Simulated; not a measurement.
# Geometry relaxation, with input and output: YbN (part 1 of 2)

YbN (2 atoms in the cell), computed with DFT, PBE, PAW with the program's default frozen-core files, scalar-relativistic, no spin polarisation.

The structure was built on a prototype by a generator; it need not be a known phase. It belongs to a series of runs on one base structure; here: cell and atoms relaxed from a first guess. Figures and captions count atoms from 1; the log counts them from 0 in places.

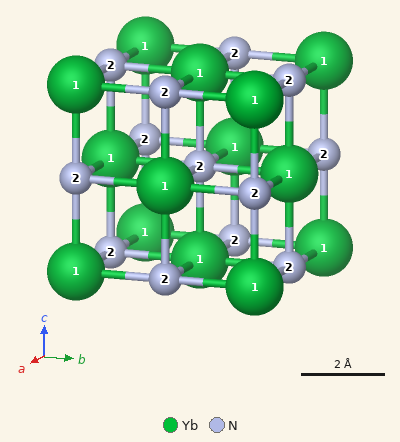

The structure as given in the input (ball-and-stick view of the cell 4 times as large as that of the calculation, set on its symmetry axes, seen slightly off an axis; atoms are numbered from 1 in the order of the input). Near neighbours in the crystal (not all of them lie inside the picture): Yb has 6 N at 2.33 Å; N has 6 Yb at 2.33 Å.

### Key numbers

| quantity | value |
| --- | --- |
| outcome | converged |
| space group (tolerance 0.01 Å) | Fm-3m (225) |
| electrons treated | 29 |
| free energy | −14181.3992 eV |
| Fermi energy | 15.509 eV |
| pressure | 0.01 GPa |
| final volume | 27.66 Å³ |
| largest force (length of the vector) at the end | under 0.001 eV/Å |
| final cell | a = 3.395 Å, b = 3.395 Å, c = 3.395 Å, α = 60.00°, β = 60.00°, γ = 60.00° |
| hardware | 1 thread of Arm Neoverse V2, 24 GiB of memory available, shared host |
| wall time | 19 s |
| peak memory | 0.35 GiB |

### Remarks

The cell holds an odd number of electrons but the run has no spin polarisation, so it comes out as a metal.

### Input
```yaml
crystal:
  lattice:
    - [0.0, 2.3252267767, 2.3252267767]
    - [2.3252267767, 0.0, 2.3252267767]
    - [2.3252267767, 2.3252267767, 0.0]
  atoms:
    - { symbol: Yb, position: [0.0, 0.0, 0.0] }
    - { symbol: "N", position: [0.5, 0.5, 0.5] }
kpoints:
  mp_grid: { grid: [14, 14, 14] }
scf:
  occupations: { method: fermi_dirac, width: 0.08 }
hamiltonian:
  xc: pbe
  pseudopotentials: { kind: paw }
output:
  forces: true
  stress: true
relax:
  f_tol: 0.005
  max_steps: 80
  cell: {}
```

Command:
```bash
dft run input.yaml --threads 1 --pin off --max-ram 2048MiB --backend cpu --events-out ev --progress --plain --runs-dir out
```

### What the program printed
```
Engine: dft, aarch64-unknown-linux-gnu
Pseudopotentials: kind: paw
Pseudopotential: Yb, paw, valence charge 24, recommended cutoff 420 eV (normal), Yb.paw
Pseudopotential: N, paw, valence charge 5, recommended cutoff 420 eV (normal), N.paw
Functional definition: PBE
  parameter kappa = 0.804
  parameter beta = 0.06672455060314922
  exchange = pbe_x(kappa = kappa, mu = beta*pi^2/3)
  correlation = pbe_c(beta = beta)
Crystal: 2 atoms, lattice volume = 25.144 Å³
Basis set: ecut = 420 eV, 531 PW (Γ), exchange–correlation on 48×48×48 points (8 copies of the dense FFT grid, shifted against one another)
Bands: 19, of which v1, the nominal top of the filled ones, is band 15 counted from 1 (14 counted from 0)
Symmetry: 48 space group operations
Space group: Fm-3m (ITA 225), of the structure as read, at distance tolerance 2.9e-5 Å
k-points: 104 of 2744
Non-local potential: Yb, projectors of the file, l = 0: 3, l = 1: 2, l = 2: 2, l = 3: 3
Non-local potential: N, projectors of the file, l = 0: 2, l = 1: 2, l = 2: 1
PAW form: soft (Blöchl's): semilocal exchange-correlation on the pseudo side does not see the compensation charge
PAW one-centre angular grid: Yb, 590 points (default); XC on 64 Gauss nodes
PAW one-centre angular grid: N, 110 points (default); XC on 64 Gauss nodes
Initial density: superposition of atomic densities (neutral atoms: chi_scale 0, normalization atom), corrected by the library's trained network
Initial wavefunctions: pseudopotential atomic-orbital guess
Functional: x = pbe(κ = 0.804, μ = 0.2195149727645171), c = pbe(β = 0.06672455060314922)
SCF iter   1: F=—  HF=-14181.280641 eV  |F-HF|=—  |Δ(HF+E_count)|=         —  Δρ=2.34e-3  dr2=6.23e-4  ethr=1.77e-3  ⟨swp⟩=6.2  Hψ=11264  notcnv=0
preconditioner: auto → Kerker (q_TF=auto, 2.794 Å⁻¹)  [metal: Δε(μ)=0.008 eV  Ē_g=13.174 eV  σ=0.080 eV  W_gap=0.03  n_scr=14 (ndim 8)  ℏωp=38.5 eV  f_vac=0.000  D(μ)=3.13/eV (n_scr^D=58)]
SCF iter   2: F=—  HF=-14181.278925 eV  |F-HF|=—  |Δ(HF+E_count)|=   1.72e-3  Δρ=9.38e-4  dr2=7.30e-5  ethr=2.15e-6  ⟨swp⟩=3.6  Hψ=5687  notcnv=0
SCF iter   3: F=—  HF=-14181.278571 eV  |F-HF|=—  |Δ(HF+E_count)|=   3.54e-4  Δρ=2.32e-4  dr2=7.95e-6  ethr=2.52e-7  ⟨swp⟩=2.2  Hψ=3385  notcnv=0
SCF iter   4: F=—  HF=-14181.278568 eV  |F-HF|=—  |Δ(HF+E_count)|=   3.29e-6  Δρ=5.94e-5  dr2=5.35e-7  ethr=2.74e-8  ⟨swp⟩=2.4  Hψ=3188  notcnv=0
iter 5 did not close the SCF: its close was put off for the readings that it lacked (scf_convergence_deferred on its scf_iter line)
SCF iter   5: F=-14181.278569 eV  HF=-14181.278569 eV  |F-HF|=2.05e-8  |Δ(HF+E_count)|=   3.49e-7  Δρ=1.34e-5  dr2=2.12e-8  ethr=1.85e-9  ⟨swp⟩=2.2  Hψ=3592  notcnv=0
SCF iter   6: F=-14181.278569 eV  HF=-14181.278569 eV  |F-HF|=1.16e-8  |Δ(HF+E_count)|=   5.71e-9  Δρ=3.48e-6  dr2=3.19e-9  ethr=7.30e-11  ⟨swp⟩=4.1  Hψ=10595  notcnv=0
SCF 1 converged in 6 iterations: F = -14181.278569 eV  dr2 = 3.19e-9
  greatest PAW one-centre occupation: 0.997 electrons in one spin orbital (limit 2), on the Yb atom at site 0 (counted from 0), in its partial waves of l = 0
relax step   1: F+E_penalty+E_count = -14181.27856855 eV  Δ(F+E_penalty+E_count) = +0.000e0 eV  max|allowed force component| = 3.747e-30 eV/Å  Δτ_max = 0.0000 Å  P = +16.668 GPa  Ω = 25.144 Å³  (6 SCF iters, dr2 threshold 1.00e-7 eV, accepted)
Crystal: 2 atoms, lattice volume = 28.386 Å³
Basis set: ecut = 420 eV, 537 PW (Γ), exchange–correlation on 48×48×48 points (8 copies of the dense FFT grid, shifted against one another)
Initial density: handed on by an earlier stage of this run
Initial wavefunctions: those handed on with the density
SCF iter   1: F=—  HF=-14181.677479 eV  |F-HF|=—  |Δ(HF+E_count)|=         —  Δρ=9.96e-2  dr2=2.83e0  ethr=3.10e-3  ⟨swp⟩=7.9  Hψ=12533  notcnv=0
preconditioner: auto → Kerker (q_TF=auto, 2.738 Å⁻¹)  [metal: Δε(μ)=0.025 eV  Ē_g=12.996 eV  σ=0.080 eV  W_gap=0.08  n_scr=14 (ndim 8)  ℏωp=36.2 eV  f_vac=0.000  D(μ)=1.71/eV (n_scr^D=14)]
SCF iter   2: F=—  HF=-14181.425336 eV  |F-HF|=—  |Δ(HF+E_count)|=   2.52e-1  Δρ=3.64e-2  dr2=4.16e-1  ethr=3.10e-3  ⟨swp⟩=3.4  Hψ=4643  notcnv=0
SCF iter   3: F=—  HF=-14181.375773 eV  |F-HF|=—  |Δ(HF+E_count)|=   4.96e-2  Δρ=7.76e-3  dr2=2.39e-2  ethr=1.44e-3  ⟨swp⟩=2.2  Hψ=2613  notcnv=0
SCF iter   4: F=—  HF=-14181.378918 eV  |F-HF|=—  |Δ(HF+E_count)|=   3.14e-3  Δρ=4.22e-3  dr2=2.82e-3  ethr=8.23e-5  ⟨swp⟩=2.3  Hψ=4372  notcnv=0
SCF iter   5: F=—  HF=-14181.379756 eV  |F-HF|=—  |Δ(HF+E_count)|=   8.39e-4  Δρ=2.22e-3  dr2=1.69e-3  ethr=9.72e-6  ⟨swp⟩=2.6  Hψ=3592  notcnv=0
SCF iter   6: F=—  HF=-14181.379673 eV  |F-HF|=—  |Δ(HF+E_count)|=   8.33e-5  Δρ=1.86e-3  dr2=1.10e-3  ethr=5.83e-6  ⟨swp⟩=1.6  Hψ=2340  notcnv=0
SCF iter   7: F=—  HF=-14181.379499 eV  |F-HF|=—  |Δ(HF+E_count)|=   1.74e-4  Δρ=2.70e-4  dr2=2.14e-5  ethr=3.78e-6  ⟨swp⟩=2.0  Hψ=2585  notcnv=0
SCF iter   8: F=—  HF=-14181.379488 eV  |F-HF|=—  |Δ(HF+E_count)|=   1.12e-5  Δρ=4.28e-5  dr2=2.02e-7  ethr=7.38e-8  ⟨swp⟩=3.2  Hψ=4427  notcnv=0
SCF iter   9: F=-14181.379488 eV  HF=-14181.379488 eV  |F-HF|=5.71e-9  |Δ(HF+E_count)|=   1.75e-8  Δρ=8.47e-6  dr2=1.34e-8  ethr=6.90e-10  ⟨swp⟩=6.0  Hψ=9487  notcnv=0
SCF 2 converged in 9 iterations: F = -14181.379488 eV  dr2 = 1.34e-8
relax step   2: F+E_penalty+E_count = -14181.37948785 eV  Δ(F+E_penalty+E_count) = -1.009e-1 eV  max|allowed force component| = 2.235e-30 eV/Å  Δτ_max = 0.0000 Å  P = -4.024 GPa  Ω = 28.386 Å³  energy of the carried Pulay correction = -6.537e-3 eV  (9 SCF iters, dr2 threshold 2.00e-7 eV, accepted)
Crystal: 2 atoms, lattice volume = 27.691 Å³
iter 1 solved again at ethr=2.94e-4 eV; its pass at ethr=3.10e-3 eV (dr2=8.53e-2 eV) is discarded
SCF iter   1: F=—  HF=-14181.400158 eV  |F-HF|=—  |Δ(HF+E_count)|=         —  Δρ=1.76e-2  dr2=8.61e-2  ethr=2.94e-4  ⟨swp⟩=1.9  Hψ=13668  notcnv=0
preconditioner: auto → Kerker (q_TF=auto, 2.749 Å⁻¹)  [metal: Δε(μ)=0.009 eV  Ē_g=12.722 eV  σ=0.080 eV  W_gap=0.03  n_scr=14 (ndim 8)  ℏωp=36.7 eV  f_vac=0.000  D(μ)=3.95/eV (n_scr^D=58)]
SCF iter   2: F=—  HF=-14181.392903 eV  |F-HF|=—  |Δ(HF+E_count)|=   7.26e-3  Δρ=9.08e-3  dr2=2.40e-2  ethr=2.94e-4  ⟨swp⟩=1.1  Hψ=2051  notcnv=0
SCF iter   3: F=—  HF=-14181.390541 eV  |F-HF|=—  |Δ(HF+E_count)|=   2.36e-3  Δρ=7.63e-4  dr2=1.35e-4  ethr=8.28e-5  ⟨swp⟩=2.0  Hψ=2308  notcnv=0
SCF iter   4: F=—  HF=-14181.390891 eV  |F-HF|=—  |Δ(HF+E_count)|=   3.50e-4  Δρ=1.08e-3  dr2=2.01e-4  ethr=4.66e-7  ⟨swp⟩=3.0  Hψ=4640  notcnv=0
SCF iter   5: F=—  HF=-14181.390908 eV  |F-HF|=—  |Δ(HF+E_count)|=   1.73e-5  Δρ=6.22e-4  dr2=1.20e-4  ethr=4.66e-7  ⟨swp⟩=2.4  Hψ=3506  notcnv=0
SCF iter   6: F=—  HF=-14181.390895 eV  |F-HF|=—  |Δ(HF+E_count)|=   1.33e-5  Δρ=8.84e-5  dr2=3.13e-6  ethr=4.13e-7  ⟨swp⟩=1.1  Hψ=2091  notcnv=0
SCF iter   7: F=—  HF=-14181.390895 eV  |F-HF|=—  |Δ(HF+E_count)|=   4.14e-7  Δρ=6.08e-5  dr2=6.99e-7  ethr=1.08e-8  ⟨swp⟩=2.6  Hψ=3763  notcnv=0
SCF iter   8: F=—  HF=-14181.390895 eV  |F-HF|=—  |Δ(HF+E_count)|=   2.87e-8  Δρ=4.02e-5  dr2=3.26e-7  ethr=6.90e-10  ⟨swp⟩=5.8  Hψ=9375  notcnv=0
SCF iter   9: F=-14181.390895 eV  HF=-14181.390895 eV  |F-HF|=1.16e-8  |Δ(HF+E_count)|=   3.43e-8  Δρ=4.75e-6  dr2=5.11e-9  ethr=6.90e-10  ⟨swp⟩=5.6  Hψ=8448  notcnv=0
SCF 3 converged in 9 iterations: F = -14181.390895 eV  dr2 = 5.11e-9
relax step   3: F+E_penalty+E_count = -14181.39089540 eV  Δ(F+E_penalty+E_count) = -1.141e-2 eV  max|allowed force component| = 2.482e-30 eV/Å  Δτ_max = 0.0000 Å  P = -0.554 GPa  Ω = 27.691 Å³  energy of the carried Pulay correction = -5.205e-3 eV  (9 SCF iters, dr2 threshold 2.00e-7 eV, accepted)
Crystal: 2 atoms, lattice volume = 27.592 Å³
iter 1 solved again at ethr=7.02e-6 eV; its pass at ethr=3.10e-3 eV (dr2=2.04e-3 eV) is discarded
SCF iter   1: F=—  HF=-14181.391482 eV  |F-HF|=—  |Δ(HF+E_count)|=         —  Δρ=2.66e-3  dr2=1.96e-3  ethr=7.02e-6  ⟨swp⟩=2.0  Hψ=11389  notcnv=0
preconditioner: auto → Kerker (q_TF=auto, 2.751 Å⁻¹)  [metal: Δε(μ)=0.014 eV  Ē_g=12.767 eV  σ=0.080 eV  W_gap=0.05  n_scr=14 (ndim 8)  ℏωp=36.7 eV  f_vac=0.000  D(μ)=3.47/eV (n_scr^D=58)]
SCF iter   2: F=—  HF=-14181.391327 eV  |F-HF|=—  |Δ(HF+E_count)|=   1.55e-4  Δρ=1.39e-3  dr2=5.59e-4  ethr=6.75e-6  ⟨swp⟩=1.1  Hψ=2033  notcnv=0
SCF iter   3: F=—  HF=-14181.391270 eV  |F-HF|=—  |Δ(HF+E_count)|=   5.72e-5  Δρ=1.31e-4  dr2=4.61e-6  ethr=1.93e-6  ⟨swp⟩=1.9  Hψ=2219  notcnv=0
SCF iter   4: F=—  HF=-14181.391269 eV  |F-HF|=—  |Δ(HF+E_count)|=   9.96e-7  Δρ=1.59e-4  dr2=4.43e-6  ethr=1.59e-8  ⟨swp⟩=3.0  Hψ=4318  notcnv=0
SCF iter   5: F=—  HF=-14181.391268 eV  |F-HF|=—  |Δ(HF+E_count)|=   1.05e-7  Δρ=3.38e-5  dr2=3.02e-7  ethr=1.53e-8  ⟨swp⟩=2.2  Hψ=2722  notcnv=0
SCF iter   6: F=—  HF=-14181.391269 eV  |F-HF|=—  |Δ(HF+E_count)|=   8.35e-8  Δρ=3.62e-5  dr2=3.22e-7  ethr=6.90e-10  ⟨swp⟩=5.8  Hψ=9058  notcnv=0
SCF iter   7: F=-14181.391268 eV  HF=-14181.391269 eV  |F-HF|=7.56e-8  |Δ(HF+E_count)|=   1.14e-8  Δρ=1.46e-5  dr2=5.00e-8  ethr=6.90e-10  ⟨swp⟩=4.1  Hψ=8567  notcnv=0
SCF 4 converged in 7 iterations: F = -14181.391268 eV  dr2 = 5.00e-8
relax step   4: F+E_penalty+E_count = -14181.39126845 eV  Δ(F+E_penalty+E_count) = -3.730e-4 eV  max|allowed force component| = 3.188e-30 eV/Å  Δτ_max = 0.0000 Å  P = -0.022 GPa  Ω = 27.592 Å³  energy of the carried Pulay correction = -5.011e-3 eV  (7 SCF iters, dr2 threshold 2.00e-7 eV, accepted)
Initial wavefunctions: pseudopotential atomic-orbital guess (no wavefunctions were taken with the density)
iter 1 solved again at ethr=1.19e-7 eV; its pass at ethr=3.10e-3 eV (dr2=3.46e-5 eV) is discarded
SCF iter   1: F=—  HF=-14181.399123 eV  |F-HF|=—  |Δ(HF+E_count)|=         —  Δρ=5.69e-4  dr2=2.39e-5  ethr=1.19e-7  ⟨swp⟩=4.5  Hψ=17110  notcnv=0
preconditioner: auto → Kerker (q_TF=auto, 2.751 Å⁻¹)  [metal: Δε(μ)=0.015 eV  Ē_g=12.776 eV  σ=0.080 eV  W_gap=0.05  n_scr=14 (ndim 8)  ℏωp=36.7 eV  f_vac=0.000  D(μ)=3.40/eV (n_scr^D=58)]
SCF iter   2: F=—  HF=-14181.399140 eV  |F-HF|=—  |Δ(HF+E_count)|=   1.63e-5  Δρ=2.89e-4  dr2=4.51e-6  ethr=8.26e-8  ⟨swp⟩=1.9  Hψ=2271  notcnv=0
SCF iter   3: F=—  HF=-14181.399149 eV  |F-HF|=—  |Δ(HF+E_count)|=   9.93e-6  Δρ=3.79e-5  dr2=1.55e-7  ethr=1.55e-8  ⟨swp⟩=2.1  Hψ=3046  notcnv=0
SCF iter   4: F=—  HF=-14181.399149 eV  |F-HF|=—  |Δ(HF+E_count)|=   1.47e-7  Δρ=1.38e-5  dr2=1.74e-8  ethr=5.36e-10  ⟨swp⟩=2.3  Hψ=3110  notcnv=0
SCF iter   5: F=—  HF=-14181.399149 eV  |F-HF|=—  |Δ(HF+E_count)|=   1.73e-8  Δρ=1.74e-6  dr2=1.11e-9  ethr=6.01e-11  ⟨swp⟩=2.1  Hψ=3270  notcnv=0
SCF iter   6: F=—  HF=-14181.399149 eV  |F-HF|=—  |Δ(HF+E_count)|=  6.58e-10  Δρ=4.80e-7  dr2=5.76e-11  ethr=3.83e-12  ⟨swp⟩=2.6  Hψ=3616  notcnv=0
SCF iter   7: F=-14181.399149 eV  HF=-14181.399149 eV  |F-HF|=3.64e-12  |Δ(HF+E_count)|=  7.28e-12  Δρ=1.47e-7  dr2=4.94e-12  ethr=1.00e-12  ⟨swp⟩=7.4  Hψ=11361  notcnv=0
SCF 5 converged in 7 iterations: F = -14181.399149 eV  dr2 = 4.94e-12
relax step   5: F+E_penalty+E_count = -14181.39914931 eV  Δ(F+E_penalty+E_count) = -7.881e-3 eV  max|allowed force component| = 1.808e-30 eV/Å  Δτ_max = 0.0000 Å  P = +0.388 GPa  Ω = 27.592 Å³  stress off target by 3.88e-1 GPa  SCF on the basis re-selected at this cell (its energy is not comparable with the rows above)  (7 SCF iters)
basis re-selected at this cell: Δ(F+E_penalty+E_count) = -7.881e-3 eV, ΔP = +0.410 GPa vs the last step (what re-selecting the basis moved, of the pressure what is left beyond the Pulay correction that the steps carried, after the strain that the cell walked since its last selection, with what the two solves' SCF thresholds leave and, on support functions, any second-order correction that the steps lacked; it is no measure of the basis error at this ecutwfc). This SCF's stress stands 3.88e-1 GPa from its target on what of the cell is left free (relax.cell.stress_tol is 5.00e-2 GPa) and its largest allowed force component is 1.81e-30 eV/Å (relax.f_tol is 5.00e-3 eV/Å): not within both, so this SCF does not close the relaxation
Crystal: 2 atoms, lattice volume = 27.664 Å³
iter 1 solved again at ethr=3.71e-6 eV; its pass at ethr=3.10e-3 eV (dr2=1.07e-3 eV) is discarded
```
